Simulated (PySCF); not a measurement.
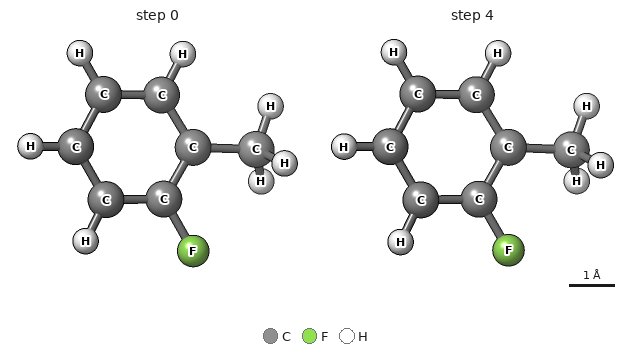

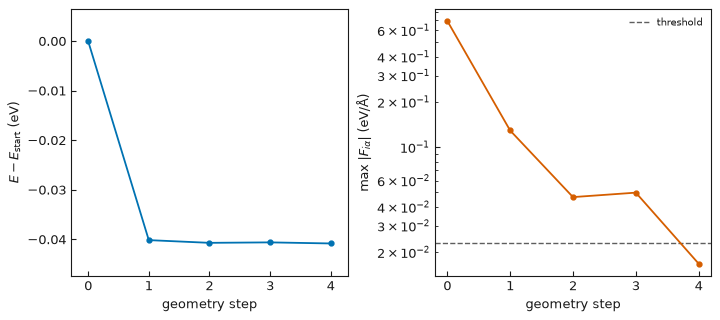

First and last geometry of a relaxation of C7H7F, with the history of the run. Style: ball-and-stick. Shown at a tilt.

The start comes from GFN2-xTB.

The calculation used PySCF, PBE0-D3(BJ)/def2-SVP geometry optimisation, gas phase. 

> Read the history and describe the run.

It converged. The atom that moves furthest after the best rigid fit is an H atom (0.048 Å). By element the largest moves are H 0.048 Å, F 0.023 Å, C 0.018 Å. Near-neighbour distances that change, for instance: C–F 1.354 → 1.337 Å, C–H 1.079 → 1.092 Å, C–C 1.381 → 1.387 Å. Over 4 geometry steps the energy falls by 0.041 eV. Largest force component: 0.69 eV/Å at the start, 0.017 eV/Å at the end. The run took about 70 core-seconds on a shared host.

```json
{"step": "0", "E − E(0), eV": "0.0000", "largest force component, eV/Å": "0.6937"}
{"step": "1", "E − E(0), eV": "-0.0401", "largest force component, eV/Å": "0.1292"}
{"step": "2", "E − E(0), eV": "-0.0407", "largest force component, eV/Å": "0.0465"}
{"step": "3", "E − E(0), eV": "-0.0406", "largest force component, eV/Å": "0.0498"}
{"step": "4", "E − E(0), eV": "-0.0408", "largest force component, eV/Å": "0.0168"}
```
